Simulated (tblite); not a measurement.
# Geometry relaxation, with input and output: CH9BN2OSi (charge +1) (part 1 of 2)

CH9BN2OSi, charge +1, multiplicity 2, computed with GFN2-xTB geometry optimisation, gas phase (tblite 0.8.0).

It belongs to a series of runs on one base structure; here: electron removed.

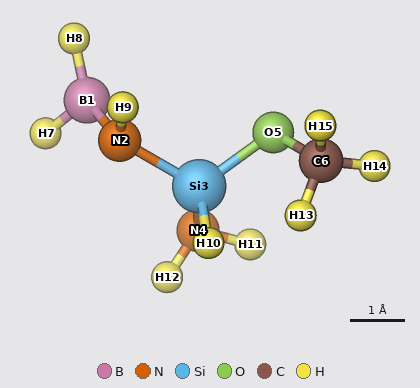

Figure 1. The input geometry (ball-and-stick view, seen at a tilt; atoms are numbered from 1 in the order of the input).

### The input
```
{"job": {"kind": "relax", "xc": "GFN2-xTB", "basis": "xTB"}, "charge": 1, "multiplicity": 2}
B      2.564000    -0.544900    -0.418200
N      1.398300    -0.551400     0.565500
Si    -0.028900     0.297300    -0.005600
N      0.326500     1.826800    -0.863600
O     -1.012000    -0.658000    -1.025000
C     -2.287000    -0.748000    -0.449800
H      3.322800     0.367000    -0.314600
H      3.055900    -1.570900    -0.739300
H      1.213500    -1.520500     0.929400
H     -0.834800     0.658600     1.192200
H     -0.514500     2.146300    -1.404300
H      0.567900     2.544400    -0.135800
H     -2.313800     0.012900     0.374600
H     -3.049500    -0.485100    -1.192400
H     -2.412600    -1.766400    -0.040600
```

The first line tells a small driver script what to run in tblite; the rest is the geometry in Å.

Hardware: 1 CPU thread, shared host.

Run as:
```bash
OMP_NUM_THREADS=1 python <driver script> task.json out
```

### Log
```
step      E/eV     max force
  0    -521.52184    3.338
  1    -522.01630    2.279
  2    -522.32932    4.260
  3    -522.51515    0.990
  4    -522.60511    0.756
  5    -522.73665    1.137
  6    -522.79795    0.888
  7    -522.90351    0.873
  8    -522.95895    0.923
  9    -523.04517    0.933
 10    -523.11407    0.824
 11    -523.18121    0.706
 12    -523.23382    0.587
 13    -523.26065    0.461
 14    -523.27364    0.354
 15    -523.28792    0.322
 16    -523.30362    0.460
 17    -523.32186    0.450
 18    -523.33710    0.541
 19    -523.34997    0.263
 20    -523.35997    0.272
 21    -523.36658    0.239
 22    -523.37436    0.167
 23    -523.37921    0.134
 24    -523.38213    0.115
 25    -523.38447    0.120
 26    -523.38732    0.145
 27    -523.39116    0.166
 28    -523.39526    0.169
 29    -523.39845    0.136
 30    -523.40095    0.143
 31    -523.40356    0.143
 32    -523.40692    0.166
 33    -523.41064    0.178
 34    -523.41385    0.141
 35    -523.41602    0.101
 36    -523.41760    0.096
 37    -523.41908    0.087
 38    -523.42086    0.114
 39    -523.42253    0.143
 40    -523.42423    0.130
 41    -523.42576    0.093
 42    -523.42720    0.093
 43    -523.42885    0.149
 44    -523.43118    0.192
 45    -523.43391    0.181
 46    -523.43641    0.150
 47    -523.43827    0.124
 48    -523.44012    0.161
 49    -523.44236    0.172
 50    -523.44550    0.137
 51    -523.44718    0.107
 52    -523.44850    0.087
 53    -523.44975    0.112
 54    -523.45148    0.145
 55    -523.45333    0.127
 56    -523.45451    0.055
 57    -523.45495    0.051
 58    -523.45523    0.046
 59    -523.45559    0.065
 60    -523.45588    0.057
 61    -523.45609    0.033
 62    -523.45622    0.028
 63    -523.45634    0.027
 64    -523.45658    0.046
 65    -523.45681    0.048
 66    -523.45702    0.033
 67    -523.45718    0.030
 68    -523.45737    0.038
 69    -523.45763    0.047
 70    -523.45796    0.055
 71    -523.45836    0.048
 72    -523.45880    0.051
 73    -523.45927    0.071
 74    -523.45972    0.075
 75    -523.46014    0.060
 76    -523.46055    0.065
 77    -523.46105    0.076
 78    -523.46163    0.070
 79    -523.46228    0.071
 80    -523.46298    0.085
 81    -523.46394    0.094
 82    -523.46486    0.103
 83    -523.46622    0.102
 84    -523.46768    0.160
 85    -523.46911    0.124
 86    -523.46966    0.171
 87    -523.47042    0.101
 88    -523.47083    0.055
 89    -523.47127    0.049
 90    -523.47193    0.072
 91    -523.47236    0.059
 92    -523.47274    0.029
 93    -523.47288    0.030
 94    -523.47309    0.032
 95    -523.47324    0.034
 96    -523.47336    0.031
 97    -523.47344    0.023
 98    -523.47352    0.021
 99    -523.47360    0.025
100    -523.47371    0.033
101    -523.47384    0.033
102    -523.47398    0.024
103    -523.47407    0.025
104    -523.47414    0.022
105    -523.47421    0.018
106    -523.47429    0.020
107    -523.47436    0.023
108    -523.47441    0.021
109    -523.47447    0.021
110    -523.47455    0.026
111    -523.47467    0.027
112    -523.47480    0.024
113    -523.47489    0.020
114    -523.47493    0.018
115    -523.47497    0.021
116    -523.47501    0.017
117    -523.47505    0.013
118    -523.47508    0.010
119    -523.47509    0.009
```

### Trajectory as extended XYZ (Å, eV, eV/Å), 14 of the 120 frames kept, from step=0 to step=119
```
15
Properties=species:S:1:pos:R:3:forces:R:3 step=0 energy=-521.52184
B     2.5640   -0.5449   -0.4182   -0.7760  -0.0570   3.0870
N     1.3983   -0.5514    0.5655    1.4480  -1.3030  -2.7110
Si   -0.0289    0.2973   -0.0056    0.1580   0.2960  -1.1690
N     0.3265    1.8268   -0.8636   -1.2820  -0.1810   1.3410
O    -1.0120   -0.6580   -1.0250    0.9990   1.2990   1.6200
C    -2.2870   -0.7480   -0.4498   -0.3180   0.3590   0.3050
H     3.3228    0.3670   -0.3146   -0.5590  -0.1340  -0.4640
H     3.0559   -1.5709   -0.7393   -0.3940   0.2370  -0.2290
H     1.2135   -1.5205    0.9294    0.1840   1.3020  -0.2300
H    -0.8348    0.6586    1.1922    0.5750  -0.1220  -0.0180
H    -0.5145    2.1463   -1.4043    1.2400  -0.1140   0.4330
H     0.5679    2.5444   -0.1358   -0.1370  -0.5720  -1.2630
H    -2.3138    0.0129    0.3746   -0.9930  -1.0090  -0.4960
H    -3.0495   -0.4851   -1.1924    0.1250  -0.4290   0.0100
H    -2.4126   -1.7664   -0.0406   -0.2710   0.4270  -0.2180
15
Properties=species:S:1:pos:R:3:forces:R:3 step=9 energy=-523.04517
B     2.7029   -0.5869   -0.2027    0.0030  -0.0990  -0.6880
N     1.4323   -0.6850    0.2866   -0.6690   0.6040   0.2410
Si   -0.0212    0.3680    0.0153    0.0760   0.1540   0.4640
N     0.2151    1.8923   -0.7384   -0.0600  -0.2630   0.1380
O    -1.0347   -0.5731   -0.7906   -0.1220   0.2110   0.4460
C    -2.3995   -0.7641   -0.4244    0.1910  -0.1740  -0.2930
H     3.2555    0.4360   -0.4086   -0.0450  -0.3160   0.0630
H     3.1049   -1.5880   -0.7206    0.2610   0.3060   0.3600
H     1.1602   -1.4433    0.9015    0.0920  -0.1620  -0.2040
H    -0.5476    0.5971    1.3965    0.4380  -0.0510  -0.2680
H    -0.3722    2.1862   -1.5118    0.2340   0.0160   0.1280
H     0.6901    2.6593   -0.2804   -0.0590  -0.1040  -0.2060
H    -2.7023   -0.0987    0.3895   -0.0290  -0.1380  -0.2820
H    -2.9889   -0.5875   -1.3232   -0.1320   0.0050   0.1070
H    -2.4990   -1.8044   -0.1161   -0.1770   0.0130  -0.0040
15
Properties=species:S:1:pos:R:3:forces:R:3 step=18 energy=-523.33710
B     2.6534   -0.5602   -0.2667    0.2380  -0.0450  -0.2880
N     1.3746   -0.6378    0.1712   -0.0070  -0.0130   0.2440
Si   -0.0575    0.4582    0.1709    0.0280  -0.0570   0.0700
N     0.2109    1.9196   -0.6823   -0.0670  -0.4920   0.2150
O    -1.1287   -0.5043   -0.4987    0.1100   0.0800   0.0260
C    -2.4976   -0.8107   -0.4554    0.0000  -0.1440  -0.0030
H     3.2398    0.4133   -0.5151    0.0350   0.2240  -0.0430
H     3.2632   -1.5379   -0.5339   -0.0570  -0.0110   0.1220
H     1.1472   -1.4636    0.7112   -0.1620  -0.0980  -0.0990
H    -0.1920    0.6608    1.6236   -0.0240   0.1470  -0.1720
H    -0.2575    2.1282   -1.5477   -0.0580   0.1250  -0.0850
H     0.8015    2.6620   -0.3570    0.0780   0.1420   0.0020
H    -3.0157   -0.2078    0.2781   -0.1050   0.1530   0.1770
H    -2.9528   -0.6481   -1.4274    0.0490   0.0830  -0.2020
H    -2.5933   -1.8637   -0.1987   -0.0570  -0.0950   0.0350
15
Properties=species:S:1:pos:R:3:forces:R:3 step=27 energy=-523.39116
B     2.6698   -0.5259   -0.2821   -0.0480  -0.0810  -0.0450
N     1.3963   -0.6419    0.1740    0.0080  -0.0840   0.0170
Si   -0.0426    0.4335    0.2182   -0.0360   0.0870   0.0550
N     0.2240    1.8745   -0.6642   -0.0050   0.0000  -0.0140
O    -1.1485   -0.5172   -0.3968    0.1080  -0.0690   0.0790
C    -2.5188   -0.8151   -0.4574   -0.0190  -0.0310   0.0060
H     3.2130    0.4620   -0.5919   -0.0120   0.0040   0.0330
H     3.2885   -1.5219   -0.4479    0.0210   0.1010   0.0180
H     1.1145   -1.5226    0.5901    0.0270  -0.0020  -0.0160
H    -0.1380    0.7808    1.6442   -0.0220  -0.0320  -0.1100
H    -0.2613    2.1070   -1.5171   -0.0420   0.0230   0.0050
H     0.8292    2.6201   -0.3606    0.0190  -0.0120  -0.0120
H    -3.0918   -0.2224    0.2487   -0.0180   0.1440   0.0800
H    -2.8908   -0.6345   -1.4626    0.0190   0.0870  -0.1260
H    -2.6480   -1.8684   -0.2220   -0.0010  -0.1350   0.0300
15
Properties=species:S:1:pos:R:3:forces:R:3 step=37 energy=-523.41908
B     2.6592   -0.5199   -0.2854   -0.0040   0.0120   0.0100
N     1.3865   -0.6852    0.1530    0.0820   0.0290   0.0050
Si   -0.0362    0.4145    0.2221    0.0560   0.0190   0.0320
N     0.2120    1.8523   -0.6769   -0.0160  -0.0060  -0.0420
O    -1.1336   -0.6292   -0.2455    0.0290   0.0260  -0.0070
C    -2.5093   -0.8092   -0.4457   -0.0370   0.0040  -0.0020
H     3.1484    0.4953   -0.6052   -0.0100  -0.0200   0.0400
H     3.3647   -1.4608   -0.4048   -0.0370   0.0280   0.0020
H     1.1022   -1.5860    0.5227    0.0040   0.0610  -0.0110
H    -0.1452    0.8347    1.6250    0.0410  -0.0710  -0.0260
H    -0.3154    2.1364   -1.4884   -0.0650  -0.0560   0.0020
H     0.8608    2.5748   -0.4023   -0.0040  -0.0720   0.0120
H    -3.0899   -0.1794    0.2258   -0.0190   0.0520   0.0310
H    -2.7750   -0.5745   -1.4754    0.0220   0.0440  -0.0540
H    -2.7337   -1.8558   -0.2467   -0.0430  -0.0490   0.0070
15
Properties=species:S:1:pos:R:3:forces:R:3 step=46 energy=-523.43641
B     2.6848   -0.4901   -0.2635   -0.0260   0.0020  -0.0290
N     1.4099   -0.6740    0.1580    0.0520  -0.1140  -0.0600
Si   -0.0331    0.3808    0.2233    0.0460   0.0820   0.1170
N     0.1746    1.7946   -0.7139   -0.0020   0.0130  -0.0040
O    -1.1442   -0.6828   -0.1637    0.0490   0.0500  -0.0450
C    -2.5139   -0.7754   -0.4474   -0.0220   0.0090   0.0200
H     3.1485    0.5395   -0.5645    0.0540   0.0060   0.0370
H     3.3920   -1.4278   -0.3969   -0.0190   0.0540   0.0100
H     1.1178   -1.5805    0.4996    0.0540  -0.0770   0.0400
H    -0.0801    0.7622    1.6410   -0.0240   0.0280  -0.0160
H    -0.4226    2.1020   -1.4663   -0.0390  -0.0280   0.0190
H     0.8606    2.4951   -0.4768   -0.0180  -0.0030  -0.0460
H    -3.0911   -0.1220    0.2065   -0.0150   0.0310  -0.0120
H    -2.6993   -0.5053   -1.4867   -0.0220   0.0140  -0.0110
H    -2.8083   -1.8085   -0.2763   -0.0690  -0.0670  -0.0200
15
Properties=species:S:1:pos:R:3:forces:R:3 step=55 energy=-523.45333
B     2.7116   -0.4626   -0.2427   -0.0070  -0.0090   0.0110
N     1.4378   -0.7094    0.1605    0.0840  -0.0160  -0.0530
Si   -0.0121    0.3333    0.2414   -0.0110   0.0490   0.1170
N     0.1270    1.7269   -0.7400   -0.0320   0.0010  -0.0500
O    -1.1542   -0.7114   -0.1146    0.0120  -0.0300  -0.0260
C    -2.5162   -0.7238   -0.4534   -0.0260   0.0280  -0.0020
H     3.1658    0.5898   -0.4816   -0.0280  -0.0320   0.0330
H     3.4387   -1.3777   -0.4075    0.0150   0.0270  -0.0060
H     1.1960   -1.6377    0.4867   -0.0460   0.0250  -0.0010
H    -0.0552    0.7293    1.6594    0.0140   0.0050  -0.0680
H    -0.5735    2.0331   -1.4006    0.0330  -0.0340   0.0600
H     0.8424    2.4255   -0.6145    0.0010  -0.0050  -0.0090
H    -3.0789   -0.0453    0.1884   -0.0080   0.0250  -0.0120
H    -2.6424   -0.4253   -1.4947   -0.0280   0.0040   0.0110
H    -2.8912   -1.7367   -0.3143    0.0260  -0.0390  -0.0030
```

The GFN2-xTB geometry optimisation behind this (15 atoms in its input) took 0.77 s of wall time on one thread of Arm Neoverse V1, with a peak memory of 0.18 GiB. The machine was shared with other jobs.
